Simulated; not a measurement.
# TiN/SiC/TiN, plane by plane

A film of SiC between TiN on both sides, with empty space beyond the electrodes. The picture shows the structure after relaxing the atoms with PBE.

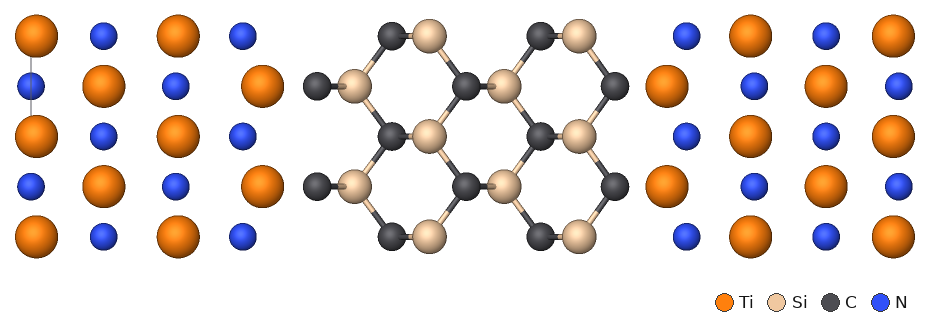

SiC has the zinc-blende structure here. Left to right the picture shows four planes of TiN, nine planes that each hold Si or C, and four planes of TiN. From its first to its last plane the SiC film measures 8.92 Å. Next to it the electrodes' nearest planes stand 1.93 Å away on the left and 1.85 Å on the right. To share one net in the plane, the materials are stretched (+) or compressed (−) along the interface: SiC by −3.0 %.

```
plane         atoms  distance to the next (Å)
    1  1 N and 1 Ti                      2.10
    2  1 N and 1 Ti                      2.20
    3  1 N and 1 Ti                      2.27
    4  1 N and 1 Ti                      1.93
    5           1 C                      1.12
    6          1 Si                      1.12
    7           1 C                      1.13
    8          1 Si                      1.10
    9           1 C                      1.13
   10          1 Si                      1.10
   11           1 C                      1.15
   12          1 Si                      1.07
   13           1 C                      1.85
   14  1 N and 1 Ti                      2.27
   15  1 N and 1 Ti                      2.21
   16  1 N and 1 Ti                      2.10
   17  1 N and 1 Ti
```

The run (relaxation of atoms, PBE, Ti8Si4C5N8, 25 atoms, k-mesh 8×8×1, cutoff 420 eV) took 3.9 min on 4 threads of Arm Neoverse V1, shared host.
